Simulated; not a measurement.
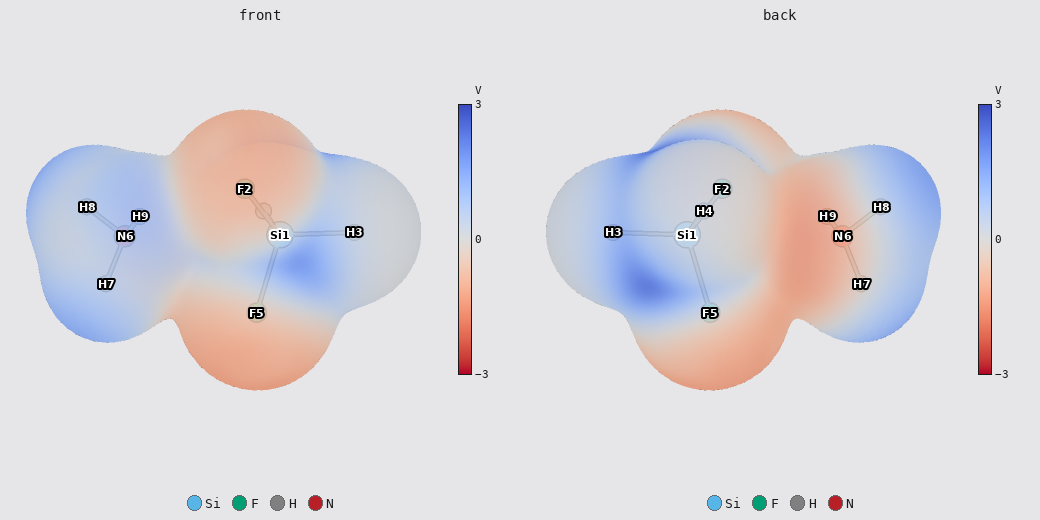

F$_{2}$H$_{2}$Si···NH$_{3}$. The electrostatic potential painted on the density surface at 0.002 e/bohr³, seen from the front and from behind; red is negative and blue positive.

Not at a stationary point (largest force 1.2 eV/Å).

All numbers below come from RHF/def2-SVP.

The calculation's input:

```
crystal:
  periodic: [false, false, false]
  atoms:
    - { symbol: Si, position_ang: [0.0, 0.0, 0.0] }
    - { symbol: F, position_ang: [0.0, 0.0, 1.94] }
    - { symbol: H, position_ang: [1.3768, 0.0, -0.4862] }
    - { symbol: H, position_ang: [-0.6877, 1.1914, -0.4862] }
    - { symbol: F, position_ang: [-0.7489, -1.2974, -0.5295] }
    - { symbol: "N", position_ang: [-2.0118, 0.0, 0.6685] }
    - { symbol: H, position_ang: [-2.7319, -0.6071, 0.1822] }
    - { symbol: H, position_ang: [-2.2977, 0.6071, 1.489] }
    - { symbol: H, position_ang: [-1.1911, 0.0, 1.7191] }
basis:
  gaussian: { orbitals: def2-SVP }
hamiltonian:
  xc: hf
relax:
  f_tol: 0.15
  max_steps: 25
  restrain:
    - { distance: [0, 5], at: 3.02, k: 30.0 }
    - { distance: [8, 1], at: 2.12, k: 30.0 }
    - { distance: [0, 1], at: 1.59, k: 30.0 }
    - { distance: [8, 5], at: 1.06, k: 30.0 }
output:
  orbitals: {}
```

Run with:

```sh
dft run input.yaml --threads 1 --pin off --max-ram 2048MiB --backend cpu --events-out ev --progress --plain --runs-dir out
```

The fields are those of the run's last geometry, not of the input's.

**Where is the surface potential most negative and most positive?**

The most negative region (about −1.4 V) lies over N6, the most positive (about +2.2 V) over Si1. N6 is a likely acceptor of a hydrogen bond.

Cost: the run behind this (9 atoms in its input) took 13 s on one thread of Arm Neoverse V1, with a peak memory of 0.15 GiB. The host was shared, and the program was a development build.
